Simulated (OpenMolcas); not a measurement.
# A workflow on C2H3Br (vinyl bromide)

We compute a single-point energy (HF/cc-pVDZ), then the energy (CASSCF(8,8)/cc-pVDZ), then a single-point energy (CASPT2(8,8)/cc-pVDZ) of C2H3Br (vinyl bromide). 

Program for the calculation: OpenMolcas 26.06.

### 1 Starting point

C2H3Br has 6 atoms, charge 0, and is taken as a singlet. As SMILES, `C=CBr`. The shape is that of a GFN2-xTB optimisation.

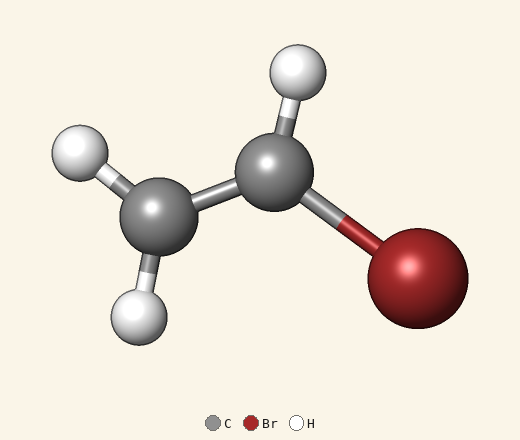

The structure, seen from a chosen angle (carbon grey, bromine red, hydrogen white).

### 2 A single-point energy at HF/cc-pVDZ (RICD fitting) (run 1)

Contents of step1.inp:

```
&GATEWAY
 COORD
 6
 bohr
 C     -1.03768641     0.40245497    -0.88684847
 C      0.79041575     0.06285229     0.76583041
 Br     2.26791701    -3.13707765     1.40202561
 H     -1.80903482    -1.12610669    -1.98606436
 H     -1.82186606     2.25334723    -1.19385338
 H      1.61027343     1.54452985     1.89891019
 BASIS=cc-pVDZ
 GROUP=NoSym
 RICD

&SEWARD

&SCF
 PRORBITALS=1 1
```

On the command line:

```
$ export MOLCAS_MEM=1860
$ pymolcas step1.inp > step1.log
```

The log of the run:

```text
--- Start Module: gateway ---
[...]
--- Stop Module: gateway /rc=_RC_ALL_IS_WELL_ ---
--- Start Module: seward ---
[...]
      Basis functions           70
--- Stop Module: seward /rc=_RC_ALL_IS_WELL_ ---
--- Start Module: scf ---
[...]
       Convergence after  11 Iterations
[...]
::    Total SCF energy                              -2649.8432138095
[...]
      Total spin, S                                     0.0000000000
[...]
      Total electronic charge=   50.000000
      Total            charge=   -0.000000
[...]
      Dipole Moment (debye):
      Origin of the operator (angstrom)=    0.8690   -1.1953    0.5390
                   X= -8.2293E-01               Y=  1.4592E+00               Z= -4.3409E-01           Total=  1.7305E+00
      Quadrupole Moment (debye*angstrom):
[...]
--- Stop Module: scf /rc=_RC_ALL_IS_WELL_ ---
[...]
```

Wall time 2.7 s (1 thread of Arm Neoverse V1, shared host); peak memory 0.083 GiB.

### 3 A single-point energy at CASSCF(8,8)/cc-pVDZ (RICD fitting) (run 2)

Contents of step2.inp:

```
* C2H3Br CASSCF
>>> EXPORT MOLCAS_PRINT=2

&GATEWAY
 Coord
 6
 bohr
 C     -1.03768641     0.40245497    -0.88684847
 C      0.79041575     0.06285229     0.76583041
 Br     2.26791701    -3.13707765     1.40202561
 H     -1.80903482    -1.12610669    -1.98606436
 H     -1.82186606     2.25334723    -1.19385338
 H      1.61027343     1.54452985     1.89891019
 Basis = cc-pVDZ
 Group = NoSym
 RICD

&SEWARD

&RASSCF
 FileOrb = $CurrDir/step1.ScfOrb
 Spin = 1
 Nactel = 8 0 0
 Inactive = 21
 Ras2 = 8
 OrbListing = Nothing
 OrbAppear = Compact
```

On the command line:

```
$ export MOLCAS_MEM=1860
$ pymolcas step2.inp > step2.log
```

The log of the run:

```text
--- Start Module: gateway ---
[...]
--- Stop Module: gateway /rc=_RC_ALL_IS_WELL_ ---
--- Start Module: seward ---
[...]
      Basis functions           70
--- Stop Module: seward /rc=_RC_ALL_IS_WELL_ ---
--- Start Module: rasscf ---
[...]
      Number of active orbitals                  8
[...]
      Spin quantum number                      0.0
[...]
      Active orbitals                            8
[...]
      Number of CSFs                          1764
[...]
      Number of root(s) required                 1
[...]
 ###    WARNING: Large orbital rotation.                                     ###
 ###############################################################################
      Molecular orbital  28 of symmetry 1 MO space 2  weight is    0.321119
[...]
      Convergence after 39 iterations
[...]
      printout of CI-coefficients larger than  0.05 for root  1
      energy=   -2649.920332
      conf/sym  11111111     Coeff  Weight
             1  22220000   0.96352 0.92837
            18  22202000  -0.19380 0.03756
            49  u22dud00  -0.05369 0.00288
           110  02220200  -0.11185 0.01251
           141  2uu200dd   0.06664 0.00444
      Natural orbitals and occupation numbers for root  1
      sym 1:   1.967440   1.983090   1.984423   1.918613   0.083632   0.036616   0.013048   0.013139
      ************************************************************************************************************************
      *                                                    Final results                                                     *
[...]
::    RASSCF root number  1 Total energy:  -2649.92033156
[...]
      Total electronic charge=   50.000000
      Total            charge=   -0.000000
[...]
      Dipole Moment (debye):
      Origin of the operator (angstrom)=    0.8690   -1.1953    0.5390
                   X= -7.5227E-01               Y=  1.3815E+00               Z= -3.8541E-01           Total=  1.6196E+00
      Quadrupole Moment (debye*angstrom):
[...]
--- Stop Module: rasscf /rc=_RC_ALL_IS_WELL_ ---
[...]
```

Run time: 8.1 s. Hardware: 1 thread of Arm Neoverse V1, shared host; peak memory 0.083 GiB.

### 4 A single-point energy at CASPT2(8,8)/cc-pVDZ (RICD fitting, ipea shift 0.25 Eh, pt2 variant SS) (run 3)

Contents of step3.inp:

```
&gateway
  coord
  6
  bohr
  C     -1.03768641     0.40245497    -0.88684847
  C      0.79041575     0.06285229     0.76583041
  Br     2.26791701    -3.13707765     1.40202561
  H     -1.80903482    -1.12610669    -1.98606436
  H     -1.82186606     2.25334723    -1.19385338
  H      1.61027343     1.54452985     1.89891019
  basis=cc-pVDZ
  group=NoSym
  ricd

&seward

&rasscf
  fileorb=$CurrDir/step2.RasOrb
  spin=1
  nactel=8 0 0
  inactive=21
  ras2=8
  orblisting=Nothing
  orbappear=Compact

&caspt2
  imaginary=0.2
```

On the command line:

```
$ export MOLCAS_MEM=1860
$ pymolcas step3.inp > step3.log
```

The log of the run:

```text
--- Start Module: gateway ---
[...]
--- Stop Module: gateway /rc=_RC_ALL_IS_WELL_ ---
[...]
      Basis functions           70
[...]
--- Start Module: rasscf ---
[...]
      Number of active orbitals                  8
[...]
      Spin quantum number                      0.0
[...]
      Active orbitals                            8
[...]
      Number of CSFs                          1764
[...]
      Number of root(s) required                 1
[...]
      Convergence after  5 iterations
[...]
      printout of CI-coefficients larger than  0.05 for root  1
      energy=   -2649.920332
      conf/sym  11111111     Coeff  Weight
             1  22220000  -0.96352 0.92837
            18  22202000   0.19380 0.03756
            49  u22dud00   0.05368 0.00288
           110  02220200   0.11184 0.01251
           141  2uu200dd  -0.06664 0.00444
      Natural orbitals and occupation numbers for root  1
      sym 1:   1.967440   1.983091   1.984422   1.918615   0.083630   0.036615   0.013048   0.013139
      ************************************************************************************************************************
      *                                                    Final results                                                     *
[...]
::    RASSCF root number  1 Total energy:  -2649.92033156
[...]
      Total electronic charge=   50.000000
      Total            charge=   -0.000000
[...]
      Dipole Moment (debye):
      Origin of the operator (angstrom)=    0.8690   -1.1953    0.5390
                   X= -7.5226E-01               Y=  1.3815E+00               Z= -3.8541E-01           Total=  1.6196E+00
      Quadrupole Moment (debye*angstrom):
[...]
--- Stop Module: rasscf /rc=_RC_ALL_IS_WELL_ ---
[...]
--- Start Module: caspt2 ---
[...]
      E2 (Variational):          -0.3096990250
      Total energy:           -2650.2300305892
[...]
      Reference weight:           0.89988
[...]
::    CASPT2 Root  1     Total energy:  -2650.23003059
[...]
--- Stop Module: caspt2 /rc=_RC_ALL_IS_WELL_ ---
[...]
```

Run time: 4.8 s. Hardware: 1 thread of Arm Neoverse V1, shared host; peak memory 0.083 GiB.

### 5 Summary of results

| quantity | value |
| --- | --- |
| run 1, HF/cc-pVDZ: total energy | -2649.84321 Eh |
| run 1, HF/cc-pVDZ: dipole moment | 1.73 D |
| run 1, HF/cc-pVDZ: HOMO energy | -9.89 eV |
| run 1, HF/cc-pVDZ: LUMO energy | 3.99 eV |
| run 1, HF/cc-pVDZ: HOMO–LUMO gap | 13.87 eV |
| run 2, CASSCF(8,8)/cc-pVDZ: total energy | -2649.92033 Eh |
| run 2, CASSCF(8,8)/cc-pVDZ: dipole moment (CASSCF density) | 1.62 D |
| run 3, CASPT2(8,8)/cc-pVDZ: total energy | -2650.23003 Eh |
| run 3, CASPT2(8,8)/cc-pVDZ: dipole moment (CASSCF density) | 1.62 D |

In words: Mulliken charges (run 1, HF/cc-pVDZ) run from -0.17 on C2 to +0.08 on H6; they depend strongly on the basis. Mulliken charges (run 2, CASSCF(8,8)/cc-pVDZ) run from -0.15 on C2 to +0.07 on H6; they depend strongly on the basis. Mulliken charges (run 3, CASPT2(8,8)/cc-pVDZ) of the CASSCF density run from -0.15 on C2 to +0.07 on H6; they depend strongly on the basis.
